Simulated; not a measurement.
Consider TeMoS (1T monolayer (Janus)).

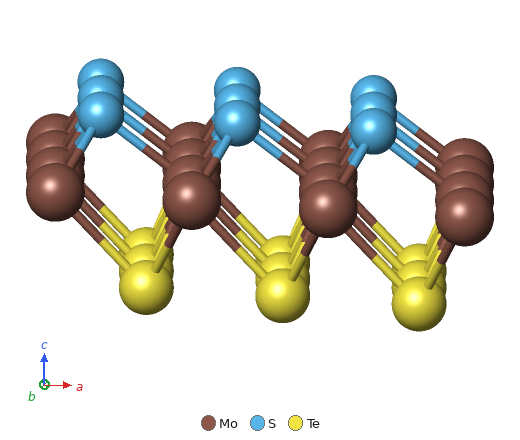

The structure (molybdenum brown, sulfur blue, tellurium yellow). 3×3×1 cells are drawn. Some periodic images of atoms are drawn too.

The cell holds 3 atoms: 1 Mo, 1 S and 1 Te. Cell: a = 3.321 Å, b = 3.321 Å, c = 30.200 Å, α = 90.0°, β = 90.0°, γ = 120.0°. Vacuum lies along c.

```
Mo S Te
1.0
     3.32110    0.00000    0.00000
    -1.66055    2.87615    0.00000
     0.00000    0.00000   30.20000
Mo S Te
1 1 1
Direct
  0.00000 0.00000 0.50914
  0.33333 0.66667 0.55770
  0.66667 0.33333 0.44230
```

The structure was relaxed with PBE. The runs that relaxed it are not among those shown. Spin-orbit coupling is left out unless a run names it.

Gaps computed with an electronic-structure code without a self-energy: PBE 0.27 eV, PBE+SOC 0.22 eV and HSE06 0.32 eV.

Q: Estimate the G0W0@PBE gap with 6×6×1 mesh, 559 empty bands, screening to 90 eV, PAW set soft_1 files.

About 0.61 eV: on its mesh the run moves the gap from 0.46 eV by +0.15 eV. Among the scalar-relativistic levels given, HSE06 is nearest (−0.29 eV). Spin-orbit coupling is not in that value; its −0.06 eV at the PBE level would bring it to about 0.55 eV. Bands and cutoff are finite, so the gap is not at the basis limit. The miss can reach some tenths of an eV and take either sign; the mesh is an error of its own. The mesh in the plane is coarse for a sheet; gap and any exciton binding can still move on denser ones. The many-body steps are scalar-relativistic: spin-orbit coupling is not in them.

Wall times in the study that this comes from, which may hold more runs than are used here (TeMoS, 3 atoms, cutoff 420 eV), all on 4 threads of Arm Neoverse V1, shared host:

| run | level | k-mesh | empty bands | screening cutoff | frequencies | wall time |
| --- | --- | --- | --- | --- | --- | --- |
| SCF and bands | PBE | 6×6×1 | – | – | – | 4.2 s |
| G0W0 | PBE | 6×6×1 | 559 | 90 eV | contour deformation | 7.6 min |
| SCF and bands | HSE06 | 6×6×1 | – | – | – | 71 s |
| SCF and bands | PBE, spin-orbit | 9×9×1 | – | – | – | 33 s |

[Paths, hosts, dates, memory and timing lines, banners, echoed tables and standing remarks are left out of the program output.]

[Logs are printed without paths, hosts, clocks, repeated set-up lines and the standing remarks that a program may print on its own settings, such as how far it seeks lower states.]

[Runs of the session that timed out or met a known fault of the program may be left out.]

[Cells called generated may have been cut or substituted from an entry of the Crystallography Open Database or the Materials Project.]

[Hosts, paths, dates, database ids (printed as entryN), source tags and the programs' standing remarks are cut or masked in the printed files.]
